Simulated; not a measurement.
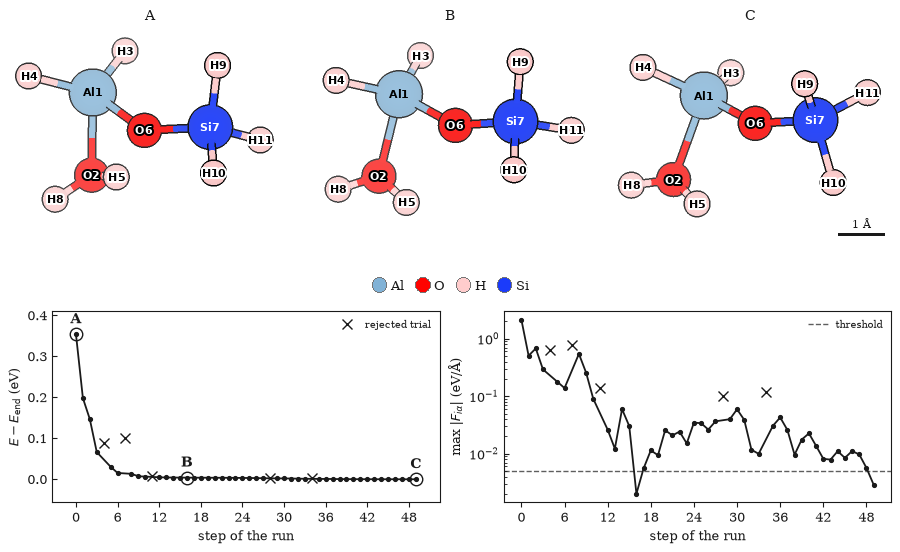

Frames of a relaxation of AlSiH$_{7}$O$_{2}$ (started from a transition state, displaced along its imaginary mode), marked on the history of the run. Style: ball-and-stick. Shown at a tilt.

Method: RKS PBE0-D4/def2-TZVP. Set-up: force threshold 0.005 eV/Å; at most 200 steps.

Describe the path.

Answer. H11 moves most after the best rigid fit: 1.11 Å. Largest moves by element: H 1.11 Å, O 0.42 Å, Al 0.28 Å, Si 0.22 Å. Some distances before and after: H5–O6 1.496 → 2.366 Å, Al1–O2 1.908 → 2.002 Å, Al1–O6 1.810 → 1.727 Å, Al1–H3 1.572 → 1.586 Å. Bond angles that change, for instance: Al1–O2–H5 78.0° → 102.8°, O2–Al1–O6 75.5° → 90.5°, O2–Al1–H4 108.9° → 98.3°. Among other motions, groups turn about O6–Si7 by about 30°, Al1–O6 by about 25°. After 44 accepted moves (49 points after the start) the energy has fallen by 0.354 eV. Largest force component: 2.1 eV/Å at the start, 0.0029 eV/Å at the end. The line search rejected the trial steps at points 4, 7, 11, 28, 34 of the run, counted from 0. The forces were under the threshold at step 16 (counted from 0), but the run went on from there. From step 0 to 16: H5 moves most (0.74 Å), energy −0.350 eV. From step 16 to 49: H atoms move most (0.83 Å), energy −0.004 eV.

```csv
step,"E − E(0), eV","largest force component, eV/Å",note
0,0.0000,2.1329,
1,-0.1558,0.5075,
2,-0.2073,0.6774,
3,-0.2876,0.2923,
4,-0.2647,0.6445,rejected
5,-0.3234,0.1783,
6,-0.3385,0.1387,
7,-0.2523,0.7669,rejected
8,-0.3407,0.5449,
9,-0.3466,0.2568,
10,-0.3474,0.0899,
12,-0.3491,0.0262,
14,-0.3498,0.0596,
16,-0.3500,0.0020,
18,-0.3501,0.0114,
20,-0.3503,0.0257,
22,-0.3504,0.0242,
24,-0.3507,0.0347,
26,-0.3510,0.0263,
28,-0.3508,0.0994,rejected
31,-0.3521,0.0388,
33,-0.3527,0.0100,
35,-0.3530,0.0307,
37,-0.3533,0.0260,
39,-0.3537,0.0177,
41,-0.3538,0.0137,
43,-0.3539,0.0079,
45,-0.3539,0.0085,
47,-0.3539,0.0097,
49,-0.3540,0.0029,
```

The PBE0-D4/def2-TZVP run behind this (11 atoms in its input) took 2.2 min on 4 threads of Arm Neoverse V1. Launch command: `dft run in.yaml --threads 4 --pin off --events-out ev --progress --plain --max-ram 9574MiB`. The host was shared, so the time is rough. The program was a development build.
